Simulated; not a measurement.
# Ionisation potential and electron affinity of BP (honeycomb monolayer), part 2 of 2

How far do hybrids and GW move each band edge of BP (honeycomb monolayer) on an absolute scale?

Density functionals and G0W0, plane waves, PAW, Coulomb interaction cut off across the vacuum. Known limits of the many-body steps: not at the basis limit; coarse mesh for a sheet.

So far. Step 4 (PBE0, 6×6×1 mesh): The gap stands +1.08 eV against PBE. Step 5 (G0W0@PBE, 70 bands, 6×6×1 mesh): The gap on the mesh goes from 0.88 eV to 1.35 eV, a correction of +0.47 eV. Between the two edge states, bare exchange in place of the xc potential would open the gap by 4.51 eV, and correlation takes back 4.03 eV.

**6. G0W0@PBE, 190 bands, 6×6×1 mesh**

Level of this step: G0W0 on PBE, plane waves, PAW; PAW set soft_1.

Bands and screening cutoff are moved together, since each hides the error of the other.

Contents of input.yaml:

```yaml
crystal:
  lattice:
    - [3.2134492997, 0.0, 0.0]
    - [-1.6067246498, 2.7829287273, 0.0]
    - [0.0, 0.0, 23.2]
  atoms:
    - { symbol: B, position: [0.3333333333, 0.6666666667, 0.4999992744] }
    - { symbol: P, position: [0.6666666667, 0.3333333333, 0.5000007256] }
  periodic: [true, true, false]
kpoints:
  mp_grid: { grid: [6, 6, 1] }
hamiltonian:
  xc: pbe
  pseudopotentials: { kind: paw, paw: { folder: soft_1 } }
scf:
  occupations: { method: fixed }
gw:
  n_empty_bands: 186
  ecut_chi: 54.0
  qp_bands: [v2, c2]
  qp_kpoints: band_edges
  screening: { model: contour_deformation }
```

Launch:

```bash
dft run input.yaml --threads 4 --pin off --max-ram 17510MiB --backend cpu --events-out ev --progress --plain --runs-dir out
```

Numbers of over 12 decimals in the logs are rounded to 6 here.

Output:

```text
[...]
Crystal: 2 atoms, lattice volume = 207.473 Å³
Basis set: ecut = 420 eV, 4085 PW (Γ)
Bands: 8, of which v1, the nominal top of the filled ones, is band 4 counted from 1 (3 counted from 0)
Symmetry: 12 space group operations
[...]
k-points: 7 of 36 (time reversal used)
[...]
3     5     -3.6519    -7.1309    -3.4120   -10.8847  0.6226    -3.2912    -3.3100  root
     3     6     -2.2867    -7.7450    -4.3794   -12.6895  0.6199    -1.6635    -1.7216  root
     6     3    -11.3846   -17.5540     4.1646   -13.2274  0.5093   -11.5526   -11.5465  root ?
     6     4     -5.1139   -13.7041     0.8446   -12.7303  0.6186    -5.2451    -5.2430  root
     6     5     -4.2337    -7.4721    -3.1741   -11.0068  0.6205    -3.8527    -3.8731  root
     6     6      1.2593    -3.4068    -4.1449    -7.7591  0.6806     1.4704     1.4667  root
[key lines of the parts left out:]
SCF converged after 7 iterations
Free energy (F): -911.674686 eV
Fermi energy:    -5.113918 eV
```

Run time: 20 s. Hardware: 4 threads of Arm Neoverse V1, shared host; peak memory 1.1 GiB.

This step gave:

* bands summed: 190
* plane waves in the screening matrix: 165
* G0W0 gap on the mesh: 1.370 eV
* k of the valence top: 0.3333, 0.3333, 0
* k of the conduction bottom: 0.3333, 0.3333, 0
* starting gap on the mesh: 0.8803 eV
* least direct G0W0 gap on the computed points: 1.370 eV

Against the run with 6×6×1 mesh, 66 empty bands, screening to 27 eV, PAW set soft_1 files, the gap moves by +0.015 eV.

**7. G0W0@PBE, 406 bands, 6×6×1 mesh**

Edit input.yaml of step 6 so:

```diff
@@ -16,5 +16,6 @@
   occupations: { method: fixed }
+  convergence: { dr2_threshold: 1.0e-10 }
 gw:
-  n_empty_bands: 186
-  ecut_chi: 54.0
+  n_empty_bands: 402
+  ecut_chi: 90.0
   qp_bands: [v2, c2]
```

Output:

```text
[...]
Crystal: 2 atoms, lattice volume = 207.473 Å³
Basis set: ecut = 420 eV, 4085 PW (Γ)
Bands: 8, of which v1, the nominal top of the filled ones, is band 4 counted from 1 (3 counted from 0)
Symmetry: 12 space group operations
[...]
k-points: 7 of 36 (time reversal used)
[...]
3     5     -3.6518    -7.1308    -3.5520   -10.8846  0.6189    -3.4444    -3.4500  root
     3     6     -2.2866    -7.7450    -4.5315   -12.6894  0.6188    -1.8459    -1.8736  root
     6     3    -11.3844   -17.5540     4.0247   -13.2274  0.5078   -11.7096   -11.6862  root ?
     6     4     -5.1138   -13.7042     0.6809   -12.7303  0.6142    -5.4194    -5.4068  root
     6     5     -4.2335    -7.4720    -3.3237   -11.0068  0.6167    -4.0164    -4.0224  root
     6     6      1.2594    -3.4067    -4.2323    -7.7591  0.6798     1.3806     1.3794  root
[key lines of the parts left out:]
SCF converged after 9 iterations
Free energy (F): -911.674686 eV
Fermi energy:    -5.113835 eV
```

It took 91 s on 4 threads; peak memory 2.7 GiB.

This step gave:

```
bands summed                                 : 406
plane waves in the screening matrix          : 425
G0W0 gap on the mesh                         : 1.384 eV
k of the valence top                         : 0.3333, 0.3333, 0
k of the conduction bottom                   : 0.3333, 0.3333, 0
starting gap on the mesh                     : 0.8803 eV
least direct G0W0 gap on the computed points : 1.384 eV
```

Against the run with 6×6×1 mesh, 186 empty bands, screening to 54 eV, PAW set soft_1 files, the gap moves by +0.014 eV.

**8. G0W0@PBE, 742 bands, 6×6×1 mesh**

Edit input.yaml of step 7 so:

```diff
@@ -16,6 +16,5 @@
   occupations: { method: fixed }
-  convergence: { dr2_threshold: 1.0e-10 }
 gw:
-  n_empty_bands: 402
-  ecut_chi: 90.0
+  n_empty_bands: 738
+  ecut_chi: 135.0
   qp_bands: [v2, c2]
```

Output:

```text
[...]
Crystal: 2 atoms, lattice volume = 207.473 Å³
Basis set: ecut = 420 eV, 4085 PW (Γ)
Bands: 8, of which v1, the nominal top of the filled ones, is band 4 counted from 1 (3 counted from 0)
Symmetry: 12 space group operations
[...]
k-points: 7 of 36 (time reversal used)
[...]
3     5     -3.6519    -7.1309    -3.6272   -10.8847  0.6178    -3.5232    -3.5253  root
     3     6     -2.2867    -7.7450    -4.6225   -12.6895  0.6197    -1.9481    -1.9647  root
     6     3    -11.3846   -17.5540     3.9448   -13.2274  0.5072   -11.8058   -11.7663  root ?
     6     4     -5.1139   -13.7041     0.5940   -12.7303  0.6132    -5.5167    -5.4937  root
     6     5     -4.2337    -7.4721    -3.4011   -11.0068  0.6156    -4.0979    -4.1001  root
     6     6      1.2593    -3.4068    -4.2727    -7.7591  0.6840     1.3396     1.3390  root
[key lines of the parts left out:]
SCF converged after 7 iterations
Free energy (F): -911.674686 eV
Fermi energy:    -5.113918 eV
```

Wall time 5.4 min (4 threads); peak memory 6.3 GiB.

Numbers from this step:

* bands summed: 742
* plane waves in the screening matrix: 661
* G0W0 gap on the mesh: 1.394 eV
* k of the valence top: 0.3333, 0.3333, 0
* k of the conduction bottom: 0.3333, 0.3333, 0
* starting gap on the mesh: 0.8803 eV
* least direct G0W0 gap on the computed points: 1.394 eV

Against the run with 6×6×1 mesh, 402 empty bands, screening to 90 eV, PAW set soft_1 files, the gap moves by +0.009 eV.

**9. Edges on one scale**

Energies in eV below the vacuum level of the top face. Times are wall times on 4 threads of Arm Neoverse V1, shared host, good to a factor of about two.

```
              level   mesh  ionisation potential  electron affinity  difference     time
                PBE  9×9×1                  5.12               4.23        0.89    2.5 s
              HSE06  6×6×1                  5.44               4.08        1.36     15 s
               PBE0  6×6×1                  5.75               3.78        1.97     14 s
 G0W0@PBE, 70 bands  6×6×1                  4.96               3.60        1.35    5.5 s
G0W0@PBE, 190 bands  6×6×1                  5.24               3.87        1.37     20 s
G0W0@PBE, 406 bands  6×6×1                  5.41               4.02        1.38     91 s
G0W0@PBE, 742 bands  6×6×1                  5.49               4.10        1.39  5.4 min
```

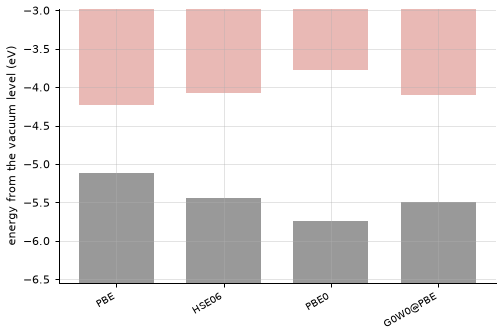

Valence (lower) and conduction (upper) bands against the vacuum level.

**10. Summary of results**

```
PBE                                           : IP 5.12 eV, EA 4.23 eV
HSE06                                         : IP 5.44 eV, EA 4.08 eV
PBE0                                          : IP 5.75 eV, EA 3.78 eV
G0W0@PBE, 742 bands (short of the band limit) : IP 5.49 eV, EA 4.10 eV
estimated G0W0 limit                          : IP 5.60 eV, EA 4.19 eV
known limits                                  : not at the basis limit; coarse mesh for a sheet
```

**Reading.** From 70 to 742 bands the ionisation potential grows by +0.53 eV while the gap changes by +0.04 eV. A line in one over the bands estimates limits of 5.60 eV and 4.19 eV; the pair below gives 5.55 eV for the first. Absolute G0W0 levels, the valence edge above all, usually converge more slowly with bands than the gap, and all values hold for this one mesh. The mesh in the plane is coarse for a sheet; gap and any exciton binding can still move on denser ones.

[Paths, hosts, dates, memory and timing lines, banners, echoed tables and standing remarks are left out of the program output.]

[Logs are printed without paths, hosts, clocks, repeated set-up lines and the standing remarks that a program may print on its own settings, such as how far it seeks lower states.]

[Runs of the session that timed out or met a known fault of the program may be left out.]

[Cells called generated may have been cut or substituted from an entry of the Crystallography Open Database or the Materials Project.]

[Hosts, paths, dates, database ids (printed as entryN), source tags and the programs' standing remarks are cut or masked in the printed files.]
